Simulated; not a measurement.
**Single-point calculation, with input and output: C2H2Cl2Sn (charge +1)**

- system: C2H2Cl2Sn, charge +1, multiplicity 2
- method: CCSD/def2-SVP, UHF, core potentials def2-SVP

The run did not end well. The geometry is that of the parent species in another charge or spin state. The geometry comes from this level: PBE0-D4/def2-TZVP.

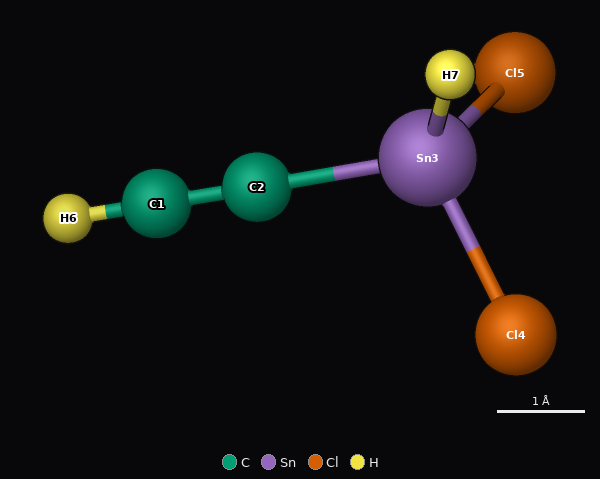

**Figure 1.** The input geometry (ball-and-stick view, seen at a tilt; atoms are numbered from 1 in the order of the input). Sticks mark near contacts. Bond lengths as drawn: Cl–Sn 2.31 Å, C–C 1.20 Å, C–H 1.07 Å, C–Sn 2.06 Å and H–Sn 1.69 Å.

**Input file**
```yaml
crystal:
  periodic: [false, false, false]
  atoms:
    - symbol: C
      position_ang: [-1.668000, 1.349700, 0.386500]
    - symbol: C
      position_ang: [-0.744900, 0.592400, 0.224500]
    - symbol: Sn
      position_ang: [0.833800, -0.704500, -0.025300]
    - symbol: Cl
      position_ang: [0.163900, -2.365900, -1.482000]
    - symbol: Cl
      position_ang: [2.540200, 0.448400, -1.069500]
    - symbol: H
      position_ang: [-2.485300, 2.020900, 0.525300]
    - symbol: H
      position_ang: [1.421600, -1.409000, 1.394900]
basis:
  gaussian:
    orbitals: def2-SVP
total_charge: 1
magnetization:
  spin_polarized: true
  initial_magnetization: 1
correlation:
  method: ccsd
  frozen_orbitals: {C: 1, Cl: 5, H: 0, Sn: 4}
accuracy: high
scf:
  omitted_lower_state_checks: [cluster_reference, increment]
```

Command:
```bash
dft run in.yaml --threads 1 --pin off --max-ram 3480MiB --events-out events.jsonl --progress --plain --runs-dir runs
```

**Output**
```
Functional definition: HF
  name "HF"
  exchange = exact_x
  correlation = 0
these checks for a lower state are left out or cut short: cluster_reference, increment
2156 factors; integrals over basis functions are off by at most 3.3e-8 eV
mean field evaluation 1: about -32880.5028 eV, gradient 2.4e1 eV
mean field evaluation 2: about -32880.6584 eV, gradient 2.4e1 eV
mean field evaluation 4: about -32884.8888 eV, gradient 2.5e0 eV
mean field evaluation 8: about -32884.9545 eV, gradient 1.5e0 eV
mean field evaluation 16: about -32886.3391 eV, gradient 3.0e-4 eV
mean field evaluation 32: about -32886.2923 eV, gradient 3.2e0 eV
mean field evaluation 64: about -32885.5635 eV, gradient 1.2e-1 eV
mean field evaluation 96: about -32886.3391 eV, gradient 1.0e-3 eV
mean field evaluation 128: about -32885.5903 eV, gradient 8.0e-2 eV
mean field evaluation 160: about -32884.8088 eV, gradient 1.5e0 eV
mean field evaluation 192: about -32884.8445 eV, gradient 3.9e-1 eV
mean field evaluation 224: about -32884.8516 eV, gradient 4.1e-1 eV
mean field -32886.33912509 eV, -1208.5506716858 hartree, gradient 8.8e-8 eV, S^2 0.754181; 11 other end points of the search recorded, 0 dependent functions left out
16 core orbitals not correlated: weight in the atoms' cores, before any rotation towards them, 1.000 or more for the frozen orbitals, at most 0.000 for the correlated occupied ones
reference -32886.33912509 eV, -1208.5506716858 hartree; 19, 18 occupied and 65, 66 virtual orbitals, 2156 factors
second order -15.26648013 eV of doubles, -0.00000000 eV of singles
cycle   1  -16.24418285 eV  change   -9.8e-1 eV  update   9.7e-2
cycle   2  -16.67043845 eV  change   -4.3e-1 eV  update   3.2e-2
cycle   3  -16.76252495 eV  change   -9.2e-2 eV  update   2.4e-2
cycle   4  -16.77270015 eV  change   -1.0e-2 eV  update   1.3e-2
cycle   5  -16.77260665 eV  change    9.4e-5 eV  update   1.2e-2
cycle   6  -16.77984604 eV  change   -7.2e-3 eV  update   8.8e-3
cycle   7  -16.78306102 eV  change   -3.2e-3 eV  update   5.7e-3
cycle   8  -16.78507328 eV  change   -2.0e-3 eV  update   4.0e-3
cycle   9  -16.78628046 eV  change   -1.2e-3 eV  update   3.1e-3
cycle  10  -16.78613184 eV  change    1.5e-4 eV  update   2.4e-3
cycle  11  -16.78642814 eV  change   -3.0e-4 eV  update   1.3e-3
cycle  12  -16.78765900 eV  change   -1.2e-3 eV  update   7.2e-4
cycle  13  -16.78792227 eV  change   -2.6e-4 eV  update   3.8e-4
cycle  14  -16.78819143 eV  change   -2.7e-4 eV  update   3.2e-4
cycle  15  -16.78830808 eV  change   -1.2e-4 eV  update   2.8e-4
cycle  16  -16.78825228 eV  change    5.6e-5 eV  update   2.5e-4
cycle  17  -16.78815458 eV  change    9.8e-5 eV  update   2.0e-4
cycle  18  -16.78818154 eV  change   -2.7e-5 eV  update   1.3e-4
cycle  19  -16.78824379 eV  change   -6.2e-5 eV  update   7.9e-5
cycle  20  -16.78826868 eV  change   -2.5e-5 eV  update   4.7e-5
cycle  21  -16.78827345 eV  change   -4.8e-6 eV  update   3.1e-5
cycle  22  -16.78827041 eV  change    3.0e-6 eV  update   2.2e-5
cycle  23  -16.78826558 eV  change    4.8e-6 eV  update   1.5e-5
cycle  24  -16.78826926 eV  change   -3.7e-6 eV  update   8.2e-6
cycle  25  -16.78827568 eV  change   -6.4e-6 eV  update   5.3e-6
cycle  26  -16.78827824 eV  change   -2.6e-6 eV  update   4.4e-6
cycle  27  -16.78827726 eV  change    9.9e-7 eV  update   3.8e-6
cycle  28  -16.78827614 eV  change    1.1e-6 eV  update   3.7e-6
cycle  29  -16.78827521 eV  change    9.3e-7 eV  update   3.6e-6
cycle  30  -16.78827482 eV  change    3.9e-7 eV  update   3.5e-6
cycle  31  -16.78827482 eV  change    2.5e-9 eV  update   3.5e-6
cycle  32  -16.78827466 eV  change    1.6e-7 eV  update   3.5e-6
cycle  33  -16.78827484 eV  change   -1.8e-7 eV  update   3.5e-6
cycle  34  -16.78827487 eV  change   -2.9e-8 eV  update   3.4e-6
cycle  35  -16.78827502 eV  change   -1.6e-7 eV  update   3.4e-6
cycle  36  -16.78827517 eV  change   -1.5e-7 eV  update   3.3e-6
cycle  37  -16.78827511 eV  change    6.0e-8 eV  update   3.3e-6
cycle  38  -16.78827537 eV  change   -2.6e-7 eV  update   3.3e-6
cycle  39  -16.78827617 eV  change   -8.0e-7 eV  update   3.2e-6
cycle  40  -16.78827690 eV  change   -7.3e-7 eV  update   3.0e-6
cycle  41  -16.78827735 eV  change   -4.5e-7 eV  update   2.6e-6
cycle  42  -16.78827673 eV  change    6.2e-7 eV  update   1.6e-6
cycle  43  -16.78827606 eV  change    6.7e-7 eV  update   1.0e-6
cycle  44  -16.78827576 eV  change    3.0e-7 eV  update   8.2e-7
cycle  45  -16.78827570 eV  change    6.5e-8 eV  update   7.0e-7
cycle  46  -16.78827565 eV  change    4.8e-8 eV  update   5.5e-7
cycle  47  -16.78827549 eV  change    1.6e-7 eV  update   4.7e-7
```

**What the run reported**

| quantity | value |
| --- | --- |
| outcome | stopped at the time limit |
| hardware | 1 thread of Arm Neoverse V1, 24 GiB of memory available, shared host |
| wall time | 6 min |
| peak memory | 1.4 GiB |

**What went wrong**

The run was cut off by its time limit, so the output is incomplete.
